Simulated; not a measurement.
**Single-point calculation, with input and output: NSF$_{3}$**

- system: NSF$_{3}$
- method: MP2/def2-SVP, RHF

The geometry comes from this level: PBE0-D4/def2-TZVP.

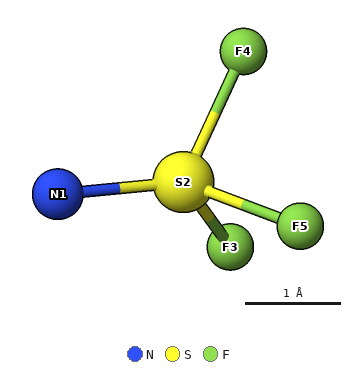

**Figure 1.** The structure (ball-and-stick view, seen at a tilt; atoms are numbered from 1 in the order of the input). Bond lengths as drawn: F–S 1.55 Å and N–S 1.41 Å.

Input file
```yaml
crystal:
  periodic: [false, false, false]
  atoms:
    - {symbol: "N", position_ang: [-0.349630, -0.004150, 1.591380]}
    - {symbol: S, position_ang: [-0.047340, -0.000560, 0.215490]}
    - {symbol: F, position_ang: [1.023370, -0.939300, -0.408980]}
    - {symbol: F, position_ang: [-1.108620, -0.317610, -0.875740]}
    - {symbol: F, position_ang: [0.482210, 1.261610, -0.522150]}
basis:
  gaussian: {orbitals: def2-SVP}
correlation: {method: mp2}
scf: {lower_state_search: light}
```

Hardware: 1 thread of Arm Neoverse V1, 24 GiB of memory available, shared host.

Run as:
```bash
dft run in.yaml --threads 1 --pin off --max-ram 3480MiB --events-out events.jsonl --progress --plain --runs-dir runs
```

The program's output
```
Functional definition: HF
  name "HF"
  exchange = exact_x
  correlation = 0
683 factors; integrals over basis functions are off by at most 8.3e-4 eV
mean field evaluation 1: about -20392.7185 eV, gradient 5.8e1 eV
mean field evaluation 2: about -20393.0333 eV, gradient 5.9e1 eV
mean field evaluation 4: about -20399.3467 eV, gradient 5.7e0 eV
mean field evaluation 8: about -20399.4446 eV, gradient 4.7e-1 eV
mean field evaluation 16: about -20399.4463 eV, gradient 1.7e-6 eV
mean field -20399.44625395 eV, -749.6658225913 hartree, gradient 1.7e-6 eV, S^2 0.000000; 0 other end points of the search recorded, 0 dependent functions left out
9 core orbitals not correlated: weight in the atoms' cores, before any rotation towards them, 1.000 or more for the frozen orbitals, at most 0.000 for the correlated occupied ones
reference -20399.44625395 eV, -749.6658225913 hartree; 16, 16 occupied and 49, 49 virtual orbitals, 683 factors
second order -24.05980926 eV of doubles, -0.00000000 eV of singles
Total energy: -20423.50606321 eV, -750.5500042734 hartree
```

Results in brief

- outcome: converged
- total energy: −750.550004 hartree
- SCF energy: −749.665823 hartree
- MP2 energy: −750.550004 hartree
- correlation energy: −0.884182 hartree
- basis functions: 74
- SCF solution under orbital rotations: stable
- wall time: 0.7 s
- peak memory: 0.11 GiB
